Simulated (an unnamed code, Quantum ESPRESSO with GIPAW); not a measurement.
# ¹⁷O NMR of Li₄B₄Si₅O₁₈ glass, atom by atom

The model of borosilicate glass has 31 atoms (Li₄B₄Si₅O₁₈). It was melted and quenched by classical molecular dynamics and then relaxed with PBE. Each point is one O atom, with its shielding from a GIPAW calculation (PBE, Quantum ESPRESSO), turned into a shift against liquid water by a line through measured crystals, and its coupling from the field gradient by the unnamed code.

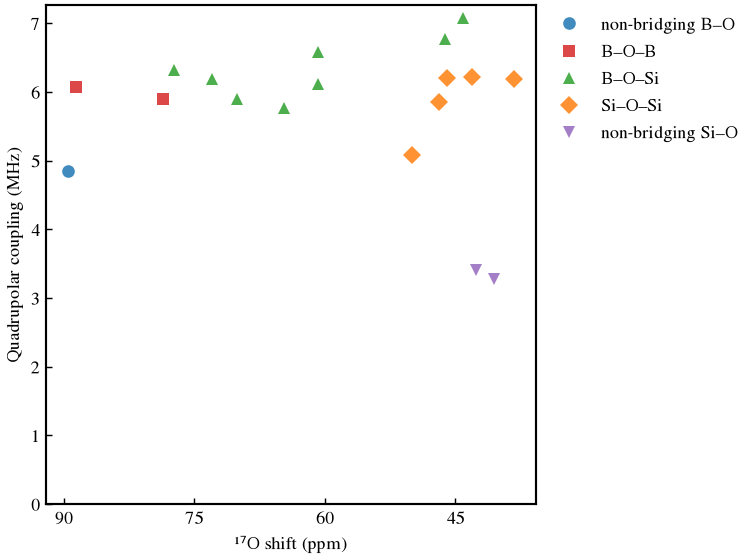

Oxygens in B–O–B bridges average 83.6 ppm and oxygens bound to one Si and not bridging 41.6 ppm. The two don't overlap on this axis. The coupling parts them too: 6.0 MHz on average for the first, 3.3 MHz for the second. Computed so, ¹⁷O couplings come out about 10 to 20 % above those measured in silica. Real glasses cool far more slowly; the model shows how kinds of atom differ, and its counts of them shouldn't be taken over.

Measured cost of this study's runs, whether or not they are used above (PBE, Li4Si5B4O18, 31 atoms, k-mesh 2×2×2), on shared hosts:

| program | run | cutoff | hardware | wall time |
| --- | --- | --- | --- | --- |
| unnamed code | cell relaxation | 420 eV | 4 threads of Arm Neoverse V1 | 99 s |
| unnamed code | SCF and fields at the nuclei | 420 eV | 4 threads of Arm Neoverse V1 | 9.9 s |

Each time is that of one step. Some steps read the files of earlier runs, which need not all be listed here.

[This study's Quantum ESPRESSO runs used a patched development version (8.0dev).]
